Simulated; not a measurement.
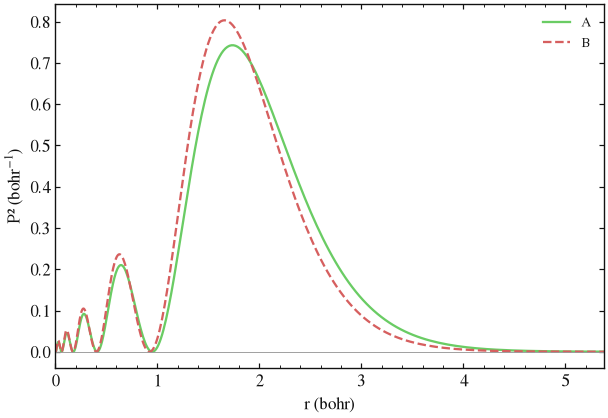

Two nuclei with the same 86 electrons, [Rn], were computed: Ac³⁺; Th⁴⁺. Theory: scalar-relativistic Kohn-Sham, r2SCAN, spin-polarised, spherical densities, finite nucleus (computed with the in-house radial solver).

The plot shows P² of the 6p up orbital in both runs (large components where relativistic).

Question: Which curve belongs to which run?

Answer: A is Ac³⁺ (⟨r⟩ = 1.92 bohr, eigenvalue −41.7 eV); B is Th⁴⁺ (⟨r⟩ = 1.81 bohr, eigenvalue −55.6 eV). The larger nuclear charge pulls the orbital in.

Two timed runs behind this needed 0.33 s of wall time each, on one thread (processor not recorded).
